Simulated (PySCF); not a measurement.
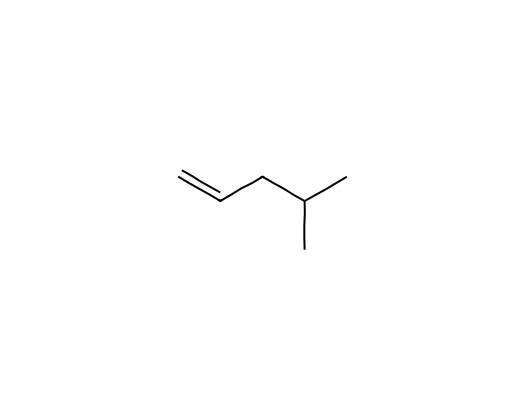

The picture comes from a calculation with PySCF.

2D structure.

**Write the SMILES.**

C=CCC(C)C

**What is the molecular formula?**

C6H12.

**An optimisation with PBE0-D3(BJ)/def2-SVP gave a structure of which point group?**

C1. Other conformers may differ.

The PBE0-D3(BJ)/def2-SVP geometry optimisation behind this (18 atoms in its input) took 62 s of wall time on one thread of Arm Neoverse V1, with a peak memory of 0.66 GiB. The host was shared with other jobs.
